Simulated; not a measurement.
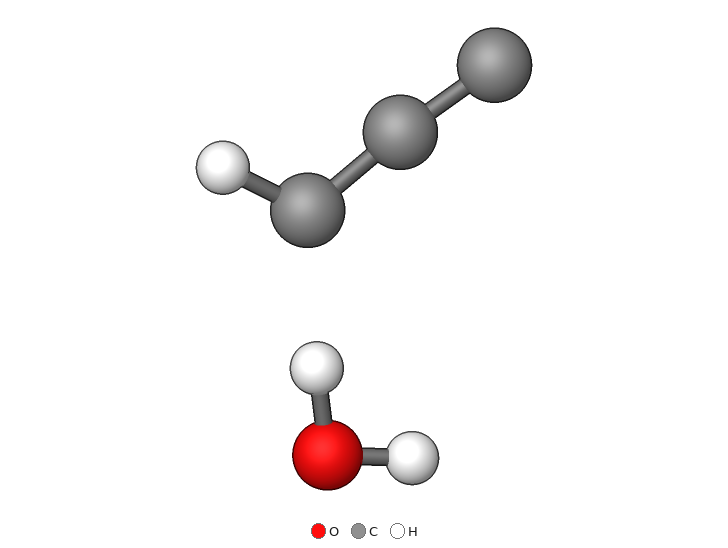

State: charge −1, singlet. The computed structure is the end point of a PBE0-D4/def2-TZVPD optimisation. No frequency run is at hand to confirm it as a minimum. Method: RKS PBE0-D4/def2-TZVPPD.

### Give the HOMO energy (Kohn–Sham orbital) at this level.

−0.93 eV.

### Estimate the dispersion correction.

−8.3 kJ/mol.

Cost: the PBE0-D4/def2-TZVPPD run behind this (7 atoms in its input) took 2.8 s on 2 threads of Arm Neoverse V2. The host was shared with other jobs. The program was a development build.
